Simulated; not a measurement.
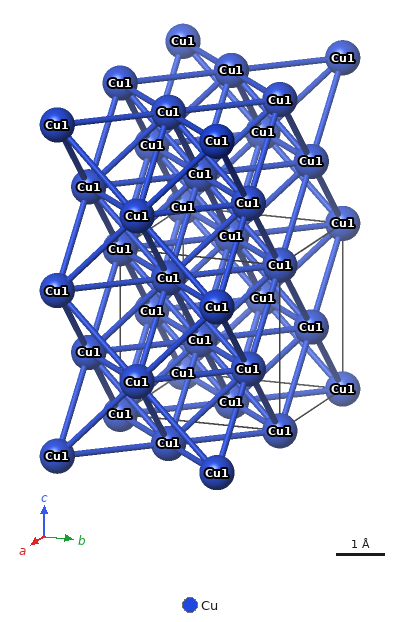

**Figure 1.** The input geometry (ball-and-stick view of the cell 4 times as large as that of the calculation, set on its symmetry axes, repeated 2 × 1 × 2, seen slightly off an axis; atoms are numbered from 1 in the order of the input). An atom can appear more than once, as a periodic image. Near neighbours in the periodic cell (some may lie outside the picture): Cu has 12 Cu at 2.56 Å.

# Cu: geometry relaxation

System: Cu (Fm-3m, 1 atom in the cell).
Method: DFT, LDA, PAW with the program's default frozen-core files, scalar-relativistic, no spin polarisation.

The structure was built on a prototype by a generator; it need not be a known phase. It belongs to a series of runs on one base structure; here: bulk cell relaxed. Figures and captions count atoms from 1; the log counts them from 0 in places.

## Output
```
Engine: dft, x86_64-unknown-linux-gnu
Pseudopotentials: kind: paw
Pseudopotential: Cu, paw, valence charge 19, recommended cutoff 420 eV (normal), Cu.paw
Functional definition: SPW92
  exchange = slater_x
  correlation = pw_c
Crystal: 1 atoms, lattice volume = 11.810 Å³
Basis set: ecut = 420 eV, 259 PW (Γ)
Bands: 14, of which v1, the nominal top of the filled ones, is band 10 counted from 1 (9 counted from 0)
Symmetry: 48 space group operations
Space group: Fm-3m (ITA 225), of the structure as read, at distance tolerance 2.3e-5 Å
k-points: 286 of 9261
Non-local potential: Cu, projectors of the file, l = 0: 3, l = 1: 2, l = 2: 3, l = 3: 1
PAW form: soft (Blöchl's): semilocal exchange-correlation on the pseudo side does not see the compensation charge
PAW frozen core: Cu, regenerated for the run's functional, and the local potential with it (the file was generated under x = pbe(κ = 0.804, μ = 0.2195149727645171), c = pbe(β = 0.06672455060314922))
PAW one-centre angular grid: Cu, 590 points (default); XC on 64 Gauss nodes
Initial density: superposition of atomic densities (neutral atoms: chi_scale 0, normalization atom), corrected by the library's trained network
Initial wavefunctions: pseudopotential atomic-orbital guess
Functional: x = slater, c = lda
SCF iter   1: F=—  HF=-6555.691938 eV  |F-HF|=—  |Δ(HF+E_count)|=         —  Δρ=2.39e-2  dr2=3.05e-2  ethr=1.77e-3  ⟨swp⟩=5.5  Hψ=20067  notcnv=0
preconditioner: auto → none  [metal: Δε(μ)=0.064 eV  Ē_g=16.917 eV  σ=0.080 eV  W_gap=0.20  n_scr=0 (ndim 8)  ℏωp=35.8 eV  f_vac=0.000  D(μ)=0.36/eV (n_scr^D=0)]
SCF iter   2: F=—  HF=-6555.684279 eV  |F-HF|=—  |Δ(HF+E_count)|=   7.66e-3  Δρ=1.73e-3  dr2=2.81e-4  ethr=1.60e-4  ⟨swp⟩=2.7  Hψ=8782  notcnv=0  defer=49
SCF iter   3: F=—  HF=-6555.684234 eV  |F-HF|=—  |Δ(HF+E_count)|=   4.57e-5  Δρ=1.40e-3  dr2=6.16e-5  ethr=1.48e-6  ⟨swp⟩=2.1  Hψ=6348  notcnv=0  defer=49
SCF iter   4: F=—  HF=-6555.684270 eV  |F-HF|=—  |Δ(HF+E_count)|=   3.66e-5  Δρ=2.43e-5  dr2=4.40e-8  ethr=3.24e-7  ⟨swp⟩=1.0  Hψ=3980  notcnv=0  defer=49
iter 5 did not close the SCF: its close was put off for the readings that it lacked (scf_convergence_deferred on its scf_iter line)
SCF iter   5: F=-6555.684270 eV  HF=-6555.684270 eV  |F-HF|=2.61e-10  |Δ(HF+E_count)|=   1.13e-7  Δρ=4.97e-6  dr2=1.08e-9  ethr=2.31e-10  ⟨swp⟩=2.1  Hψ=6648  notcnv=0  defer=49
SCF iter   6: F=-6555.684270 eV  HF=-6555.684270 eV  |F-HF|=1.46e-11  |Δ(HF+E_count)|=  5.73e-11  Δρ=6.42e-7  dr2=2.60e-11  ethr=5.70e-12  ⟨swp⟩=1.6  Hψ=11355  notcnv=0
SCF 1 converged in 6 iterations: F = -6555.684270 eV  dr2 = 2.60e-11
  greatest PAW one-centre occupation: 1.000 electrons in one spin orbital (limit 2), on the Cu atom at site 0 (counted from 0), in its partial waves of l = 0
relax step   1: F+E_penalty+E_count = -6555.68427038 eV  Δ(F+E_penalty+E_count) = +0.000e0 eV  max|allowed force component| = 0.000e0 eV/Å  Δτ_max = 0.0000 Å  P = -12.565 GPa  Ω = 11.810 Å³  (6 SCF iters, dr2 threshold 1.00e-7 eV, accepted)
Crystal: 1 atoms, lattice volume = 11.308 Å³
Basis set: ecut = 420 eV, 229 PW (Γ)
Initial density: handed on by an earlier stage of this run
Initial wavefunctions: those handed on with the density
iter 1 solved again at ethr=1.14e-4 eV; its pass at ethr=3.10e-3 eV (dr2=2.17e-2 eV) is discarded
SCF iter   1: F=—  HF=-6555.719887 eV  |F-HF|=—  |Δ(HF+E_count)|=         —  Δρ=1.75e-2  dr2=2.18e-2  ethr=1.14e-4  ⟨swp⟩=1.0  Hψ=26455  notcnv=0
preconditioner: auto → none  [metal: Δε(μ)=0.096 eV  Ē_g=17.444 eV  σ=0.080 eV  W_gap=0.28  n_scr=0 (ndim 8)  ℏωp=36.6 eV  f_vac=0.000  D(μ)=0.34/eV (n_scr^D=0)]
SCF iter   2: F=—  HF=-6555.715214 eV  |F-HF|=—  |Δ(HF+E_count)|=   4.67e-3  Δρ=1.32e-3  dr2=1.00e-4  ethr=1.14e-4  ⟨swp⟩=2.7  Hψ=6577  notcnv=0
SCF iter   3: F=—  HF=-6555.715012 eV  |F-HF|=—  |Δ(HF+E_count)|=   2.02e-4  Δρ=8.89e-4  dr2=7.30e-5  ethr=5.28e-7  ⟨swp⟩=2.0  Hψ=7127  notcnv=0
SCF iter   4: F=—  HF=-6555.714976 eV  |F-HF|=—  |Δ(HF+E_count)|=   3.61e-5  Δρ=1.23e-4  dr2=3.50e-7  ethr=3.84e-7  ⟨swp⟩=2.1  Hψ=5276  notcnv=0
iter 5 did not close the SCF: its close was put off for the readings that it lacked (scf_convergence_deferred on its scf_iter line)
SCF iter   5: F=-6555.714978 eV  HF=-6555.714978 eV  |F-HF|=5.71e-10  |Δ(HF+E_count)|=   1.52e-6  Δρ=4.49e-6  dr2=7.32e-10  ethr=1.84e-9  ⟨swp⟩=2.0  Hψ=6764  notcnv=0
SCF iter   6: F=-6555.714978 eV  HF=-6555.714978 eV  |F-HF|=9.09e-13  |Δ(HF+E_count)|=  8.41e-10  Δρ=4.36e-7  dr2=1.13e-11  ethr=3.85e-12  ⟨swp⟩=1.2  Hψ=12142  notcnv=0
SCF 2 converged in 6 iterations: F = -6555.714978 eV  dr2 = 1.13e-11
relax step   2: F+E_penalty+E_count = -6555.71497776 eV  Δ(F+E_penalty+E_count) = -3.071e-2 eV  max|allowed force component| = 0.000e0 eV/Å  Δτ_max = 0.0000 Å  P = -6.554 GPa  Ω = 11.308 Å³  energy of the carried Pulay correction = +3.112e-4 eV  (6 SCF iters, dr2 threshold 1.00e-7 eV, accepted)
Crystal: 1 atoms, lattice volume = 10.807 Å³
Basis set: ecut = 420 eV, 181 PW (Γ)
iter 1 solved again at ethr=1.15e-4 eV; its pass at ethr=3.10e-3 eV (dr2=2.19e-2 eV) is discarded
SCF iter   1: F=—  HF=-6555.729077 eV  |F-HF|=—  |Δ(HF+E_count)|=         —  Δρ=1.80e-2  dr2=2.21e-2  ethr=1.15e-4  ⟨swp⟩=1.0  Hψ=26538  notcnv=0
preconditioner: auto → none  [metal: Δε(μ)=0.059 eV  Ē_g=18.007 eV  σ=0.080 eV  W_gap=0.18  n_scr=0 (ndim 8)  ℏωp=37.5 eV  f_vac=0.000  D(μ)=0.32/eV (n_scr^D=0)]
SCF iter   2: F=—  HF=-6555.724228 eV  |F-HF|=—  |Δ(HF+E_count)|=   4.85e-3  Δρ=1.43e-3  dr2=9.30e-5  ethr=1.15e-4  ⟨swp⟩=2.6  Hψ=6566  notcnv=0
SCF iter   3: F=—  HF=-6555.724000 eV  |F-HF|=—  |Δ(HF+E_count)|=   2.28e-4  Δρ=9.16e-4  dr2=7.33e-5  ethr=4.90e-7  ⟨swp⟩=2.0  Hψ=7247  notcnv=0
SCF iter   4: F=—  HF=-6555.723980 eV  |F-HF|=—  |Δ(HF+E_count)|=   2.06e-5  Δρ=1.48e-4  dr2=4.92e-7  ethr=3.86e-7  ⟨swp⟩=2.0  Hψ=5434  notcnv=0
iter 5 did not close the SCF: its close was put off for the readings that it lacked (scf_convergence_deferred on its scf_iter line)
SCF iter   5: F=-6555.723982 eV  HF=-6555.723982 eV  |F-HF|=2.04e-9  |Δ(HF+E_count)|=   2.39e-6  Δρ=7.53e-6  dr2=1.71e-9  ethr=2.59e-9  ⟨swp⟩=2.0  Hψ=6770  notcnv=0
SCF iter   6: F=-6555.723982 eV  HF=-6555.723982 eV  |F-HF|=4.55e-12  |Δ(HF+E_count)|=   2.43e-9  Δρ=4.61e-7  dr2=1.38e-11  ethr=9.03e-12  ⟨swp⟩=1.3  Hψ=12037  notcnv=0
SCF 3 converged in 6 iterations: F = -6555.723982 eV  dr2 = 1.38e-11
relax step   3: F+E_penalty+E_count = -6555.72398198 eV  Δ(F+E_penalty+E_count) = -9.004e-3 eV  max|allowed force component| = 0.000e0 eV/Å  Δτ_max = 0.0000 Å  P = +1.365 GPa  Ω = 10.807 Å³  energy of the carried Pulay correction = +6.353e-4 eV  (6 SCF iters, dr2 threshold 1.00e-7 eV, accepted)
Crystal: 1 atoms, lattice volume = 10.890 Å³
iter 1 solved again at ethr=3.49e-6 eV; its pass at ethr=3.10e-3 eV (dr2=6.62e-4 eV) is discarded
SCF iter   1: F=—  HF=-6555.724397 eV  |F-HF|=—  |Δ(HF+E_count)|=         —  Δρ=3.06e-3  dr2=6.45e-4  ethr=3.49e-6  ⟨swp⟩=1.5  Hψ=23441  notcnv=0
preconditioner: auto → none  [metal: Δε(μ)=0.096 eV  Ē_g=18.029 eV  σ=0.080 eV  W_gap=0.28  n_scr=0 (ndim 8)  ℏωp=37.3 eV  f_vac=0.000  D(μ)=0.33/eV (n_scr^D=0)]
SCF iter   2: F=—  HF=-6555.724256 eV  |F-HF|=—  |Δ(HF+E_count)|=   1.41e-4  Δρ=2.60e-4  dr2=2.67e-6  ethr=3.40e-6  ⟨swp⟩=2.3  Hψ=5542  notcnv=0
SCF iter   3: F=—  HF=-6555.724251 eV  |F-HF|=—  |Δ(HF+E_count)|=   4.35e-6  Δρ=1.55e-4  dr2=2.15e-6  ethr=1.41e-8  ⟨swp⟩=2.0  Hψ=6759  notcnv=0
SCF iter   4: F=—  HF=-6555.724251 eV  |F-HF|=—  |Δ(HF+E_count)|=   5.42e-7  Δρ=2.90e-5  dr2=1.87e-8  ethr=1.13e-8  ⟨swp⟩=2.0  Hψ=5471  notcnv=0
iter 5 did not close the SCF: its close was put off for the readings that it lacked (scf_convergence_deferred on its scf_iter line)
SCF iter   5: F=-6555.724251 eV  HF=-6555.724251 eV  |F-HF|=1.72e-10  |Δ(HF+E_count)|=   8.88e-8  Δρ=1.21e-6  dr2=1.30e-10  ethr=9.86e-11  ⟨swp⟩=2.0  Hψ=6752  notcnv=0
SCF iter   6: F=-6555.724251 eV  HF=-6555.724251 eV  |F-HF|=9.09e-13  |Δ(HF+E_count)|=  9.64e-11  Δρ=1.07e-7  dr2=8.09e-13  ethr=1.00e-12  ⟨swp⟩=1.1  Hψ=11497  notcnv=0
SCF 4 converged in 6 iterations: F = -6555.724251 eV  dr2 = 8.09e-13
relax step   4: F+E_penalty+E_count = -6555.72425086 eV  Δ(F+E_penalty+E_count) = -2.689e-4 eV  max|allowed force component| = 0.000e0 eV/Å  Δτ_max = 0.0000 Å  P = -0.106 GPa  Ω = 10.890 Å³  energy of the carried Pulay correction = +5.805e-4 eV  (6 SCF iters, dr2 threshold 1.00e-7 eV, accepted)
Crystal: 1 atoms, lattice volume = 10.884 Å³
iter 1 solved again at ethr=1.81e-8 eV; its pass at ethr=3.10e-3 eV (dr2=3.44e-6 eV) is discarded
SCF iter   1: F=—  HF=-6555.724258 eV  |F-HF|=—  |Δ(HF+E_count)|=         —  Δρ=2.21e-4  dr2=3.35e-6  ethr=1.81e-8  ⟨swp⟩=1.5  Hψ=23280  notcnv=0
preconditioner: auto → none  [metal: Δε(μ)=0.098 eV  Ē_g=18.017 eV  σ=0.080 eV  W_gap=0.29  n_scr=0 (ndim 8)  ℏωp=37.3 eV  f_vac=0.000  D(μ)=0.33/eV (n_scr^D=0)]
SCF iter   2: F=—  HF=-6555.724257 eV  |F-HF|=—  |Δ(HF+E_count)|=   7.41e-7  Δρ=1.85e-5  dr2=1.40e-8  ethr=1.77e-8  ⟨swp⟩=2.3  Hψ=5532  notcnv=0
iter 3 did not close the SCF: its close was put off for the readings that it lacked (scf_convergence_deferred on its scf_iter line)
SCF iter   3: F=-6555.724257 eV  HF=-6555.724257 eV  |F-HF|=8.19e-9  |Δ(HF+E_count)|=   3.40e-8  Δρ=1.11e-5  dr2=1.10e-8  ethr=7.35e-11  ⟨swp⟩=2.0  Hψ=6749  notcnv=0
iter 4 did not close the SCF: its close was put off for the readings that it lacked (scf_convergence_deferred on its scf_iter line)
SCF iter   4: F=-6555.724257 eV  HF=-6555.724257 eV  |F-HF|=3.25e-10  |Δ(HF+E_count)|=   2.82e-9  Δρ=2.05e-6  dr2=9.37e-11  ethr=5.81e-11  ⟨swp⟩=2.0  Hψ=5466  notcnv=0
iter 5 did not close the SCF: its close was put off for the readings that it lacked (scf_convergence_deferred on its scf_iter line)
SCF iter   5: F=-6555.724257 eV  HF=-6555.724257 eV  |F-HF|=1.82e-12  |Δ(HF+E_count)|=  4.48e-10  Δρ=7.89e-8  dr2=5.18e-13  ethr=1.00e-12  ⟨swp⟩=2.0  Hψ=6739  notcnv=0
SCF iter   6: F=-6555.724257 eV  HF=-6555.724257 eV  |F-HF|=0.00e0  |Δ(HF+E_count)|=  1.82e-12  Δρ=6.85e-9  dr2=3.30e-15  ethr=1.00e-12  ⟨swp⟩=1.0  Hψ=9182  notcnv=0
SCF 5 converged in 6 iterations: F = -6555.724257 eV  dr2 = 3.30e-15
relax step   5: F+E_penalty+E_count = -6555.72425684 eV  Δ(F+E_penalty+E_count) = -5.980e-6 eV  max|allowed force component| = 0.000e0 eV/Å  Δτ_max = 0.0000 Å  P = -0.001 GPa  Ω = 10.884 Å³  energy of the carried Pulay correction = +5.845e-4 eV  (6 SCF iters, dr2 threshold 2.80e-8 eV, accepted)
Initial wavefunctions: pseudopotential atomic-orbital guess (no wavefunctions were taken with the density)
iter 1 solved again at ethr=6.11e-9 eV; its pass at ethr=3.10e-3 eV (dr2=1.16e-6 eV) is discarded
SCF iter   1: F=—  HF=-6555.723624 eV  |F-HF|=—  |Δ(HF+E_count)|=         —  Δρ=2.13e-4  dr2=5.68e-7  ethr=6.11e-9  ⟨swp⟩=3.0  Hψ=32218  notcnv=0
preconditioner: auto → none  [metal: Δε(μ)=0.098 eV  Ē_g=18.019 eV  σ=0.080 eV  W_gap=0.29  n_scr=0 (ndim 8)  ℏωp=37.3 eV  f_vac=0.000  D(μ)=0.33/eV (n_scr^D=0)]
SCF iter   2: F=—  HF=-6555.723624 eV  |F-HF|=—  |Δ(HF+E_count)|=   3.17e-8  Δρ=9.68e-5  dr2=2.06e-7  ethr=2.99e-9  ⟨swp⟩=2.5  Hψ=6054  notcnv=0
SCF iter   3: F=—  HF=-6555.723624 eV  |F-HF|=—  |Δ(HF+E_count)|=   2.54e-8  Δρ=3.30e-5  dr2=1.64e-8  ethr=1.09e-9  ⟨swp⟩=1.0  Hψ=4022  notcnv=0
SCF iter   4: F=—  HF=-6555.723624 eV  |F-HF|=—  |Δ(HF+E_count)|=  3.27e-11  Δρ=2.34e-6  dr2=8.17e-11  ethr=8.63e-11  ⟨swp⟩=2.8  Hψ=6408  notcnv=0
iter 5 did not close the SCF: its close was put off for the readings that it lacked (scf_convergence_deferred on its scf_iter line)
SCF iter   5: F=-6555.723624 eV  HF=-6555.723624 eV  |F-HF|=0.00e0  |Δ(HF+E_count)|=  4.91e-11  Δρ=7.49e-8  dr2=4.13e-13  ethr=1.00e-12  ⟨swp⟩=1.1  Hψ=4024  notcnv=0
SCF iter   6: F=-6555.723624 eV  HF=-6555.723624 eV  |F-HF|=0.00e0  |Δ(HF+E_count)|=  9.09e-13  Δρ=4.93e-9  dr2=5.82e-16  ethr=1.00e-12  ⟨swp⟩=3.1  Hψ=14438  notcnv=0
SCF 6 converged in 6 iterations: F = -6555.723624 eV  dr2 = 5.82e-16
relax step   6: F+E_penalty+E_count = -6555.72362427 eV  Δ(F+E_penalty+E_count) = +6.326e-4 eV  max|allowed force component| = 0.000e0 eV/Å  Δτ_max = 0.0000 Å  P = +0.017 GPa  Ω = 10.884 Å³  stress off target by 1.72e-2 GPa  SCF on the basis re-selected at this cell (its energy is not comparable with the rows above)  (6 SCF iters)
```

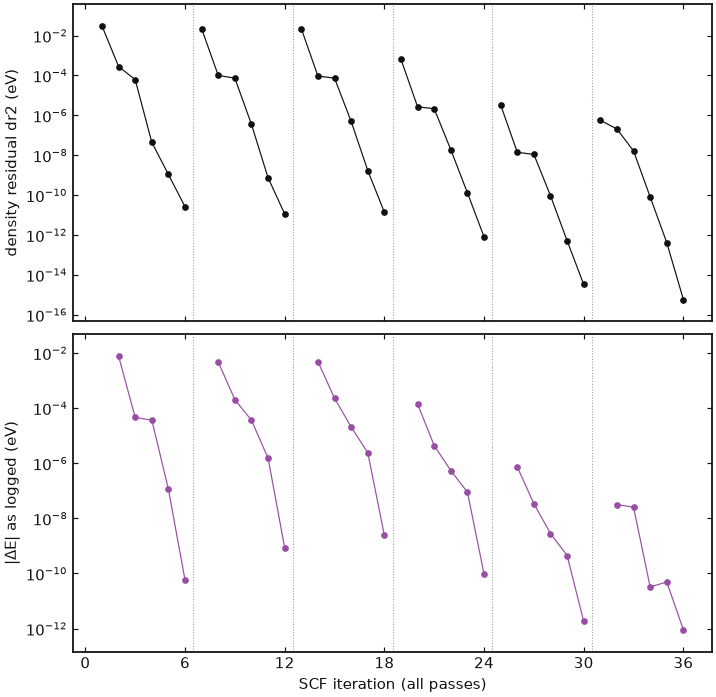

**Figure 2.** Convergence of the self-consistent field: density residual dr2 and size of the energy change against the SCF iteration. The dotted lines part the SCF passes of the relaxation: geometry steps, rejected trials and re-solves on a re-selected basis. The 6 passes take 6 iterations each, 36 in all.

```
basis re-selected at this cell: Δ(F+E_penalty+E_count) = +6.326e-4 eV, ΔP = +0.019 GPa vs the last step (what re-selecting the basis moved, of the pressure what is left beyond the Pulay correction that the steps carried, after the strain that the cell walked since its last selection, with what the two solves' SCF thresholds leave and, on support functions, any second-order correction that the steps lacked; it is no measure of the basis error at this ecutwfc). This SCF's stress stands 1.72e-2 GPa from its target on what of the cell is left free (relax.cell.stress_tol is 5.00e-2 GPa) and its largest allowed force component is 0.00e0 eV/Å (relax.f_tol is 5.00e-3 eV/Å): within both
SCF converged after 6 iterations
Free energy (F): -6555.723624 eV
Harris-Foulkes:  -6555.723624 eV  (|F-HF|=0.00e0)
Internal energy: -6555.716846 eV  (E = F + TS)
E sigma→0 (E₀):  -6555.720235 eV
Entropy (-TS):   -0.006779 eV (-6.779 meV/atom)
Fermi energy:    18.212565 eV
--- Per-component energies (eV) ---
  E_band       = -333.737984
  E_kinetic    = 301.582706
  E_local      = -3901.085215  (includes V_loc(G=0)·N_el)
  E_nonlocal   = 393.300278
  E_hartree    = 1719.634711
  E_xc         = -89.925657
  E_vxc        = -116.640764  (∫ρ·V_xc dr)
  E_paw        = -1592.253500  (= ΣΔE_a)
  E_vpaw       = -450.164683  (= ΣTr[D̂ρ^β])
  E_aug_tail   = 0.000269  (compensation charges beyond the density's cutoff)
  E_ewald      = -3387.420099
  E_core_change = 0.449660  (= ΣΔE_core)
  E_smearing   = -0.006779  (= −TS)
  E_closure    = 0.000000  (closes the sum)
  Σ components = -6555.723624   (vs F -6555.723624, Δ=0.00e0)
--- Forces (eV/Å), atoms counted from 1 ---
  atom   1  Cu     0.00000000     0.00000000     0.00000000
  max |Σ_I F_I| component: 5.34e-32 eV/Å
--- Stress (GPa, compression-positive) ---
        0.017156       0.000000       0.000000
        0.000000       0.017156       0.000000
        0.000000       0.000000       0.017156
  P = ⅓ Tr σ = 0.0172 GPa (0.172 kbar)
--- Relaxed structure (5 steps of the walk, 5 accepted, 1 SCFs on fresh bases) ---
  F+E_penalty+E_count = -6555.72362427 eV   max|allowed force component| = 0.000e0 eV/Å   (the final SCF, on the basis selected at the relaxed cell)
  cell:  # Å, volume = 10.8843 Å³
    - [-3.148780685953447e-34, 1.7589610624163057, 1.7589610624163057]
    - [1.7589610624163057, -7.034001861036334e-34, 1.7589610624163057]
    - [1.7589610624163057, 1.7589610624163057, -7.643058049343385e-34]
  atoms:
    - { symbol: Cu, position: [0.0, 0.0, 0.0] }
```

## Trajectory as extended XYZ (Å, eV, eV/Å), 6 frames, from step=1 to step=6
```
1
Lattice="0.0000 1.8075 1.8075 1.8075 0.0000 1.8075 1.8075 1.8075 0.0000" Properties=species:S:1:pos:R:3:forces:R:3 step=1 energy=-6555.68427 pressure_GPa=-12.57
Cu    0.0000    0.0000    0.0000    0.0000   0.0000   0.0000
1
Lattice="0.0000 1.7815 1.7815 1.7815 0.0000 1.7815 1.7815 1.7815 0.0000" Properties=species:S:1:pos:R:3:forces:R:3 step=2 energy=-6555.71498 pressure_GPa=-6.55
Cu    0.0000    0.0000    0.0000    0.0000   0.0000   0.0000
1
Lattice="0.0000 1.7548 1.7548 1.7548 0.0000 1.7548 1.7548 1.7548 0.0000" Properties=species:S:1:pos:R:3:forces:R:3 step=3 energy=-6555.72398 pressure_GPa=1.36
Cu    0.0000    0.0000    0.0000    0.0000   0.0000   0.0000
1
Lattice="0.0000 1.7593 1.7593 1.7593 0.0000 1.7593 1.7593 1.7593 0.0000" Properties=species:S:1:pos:R:3:forces:R:3 step=4 energy=-6555.72425 pressure_GPa=-0.11
Cu    0.0000    0.0000    0.0000    0.0000   0.0000   0.0000
1
Lattice="0.0000 1.7590 1.7590 1.7590 0.0000 1.7590 1.7590 1.7590 0.0000" Properties=species:S:1:pos:R:3:forces:R:3 step=5 energy=-6555.72426 pressure_GPa=-0.00
Cu    0.0000    0.0000    0.0000    0.0000   0.0000   0.0000
1
Lattice="0.0000 1.7590 1.7590 1.7590 0.0000 1.7590 1.7590 1.7590 0.0000" Properties=species:S:1:pos:R:3:forces:R:3 step=6 energy=-6555.72362 pressure_GPa=0.02
Cu    0.0000    0.0000    0.0000    0.0000   0.0000   0.0000
```

The run was set up as follows.

## Input file
```yaml
crystal:
  lattice:
    - [0.0, 1.8074791684, 1.8074791684]
    - [1.8074791684, 0.0, 1.8074791684]
    - [1.8074791684, 1.8074791684, 0.0]
  atoms:
    - { symbol: Cu, position: [0.0, 0.0, 0.0] }
kpoints:
  mp_grid: { grid: [21, 21, 21] }
scf:
  occupations: { method: fermi_dirac, width: 0.08 }
hamiltonian:
  xc: lda
  pseudopotentials: { kind: paw }
output:
  forces: true
  stress: true
relax:
  f_tol: 0.005
  max_steps: 40
  cell: {}
```

Command:
```bash
dft run input.yaml --threads 2 --pin off --max-ram 4096MiB --backend cpu --events-out ev --progress --plain --runs-dir out
```

## Key numbers

- outcome: converged
- space group (tolerance 0.01 Å): Fm-3m (225)
- electrons treated: 19
- free energy: −6555.7236 eV
- Fermi energy: 18.213 eV
- pressure: 0.02 GPa
- final volume: 10.88 Å³
- largest force (length of the vector) at the end: under 0.001 eV/Å
- final cell: a = 2.488 Å, b = 2.488 Å, c = 2.488 Å, α = 60.00°, β = 60.00°, γ = 60.00°
- hardware: 2 threads of Intel Xeon (Granite Rapids), 64 GiB of memory available, shared host
- wall time: 5.9 s (CPU time 11 s)
- peak memory: 0.36 GiB
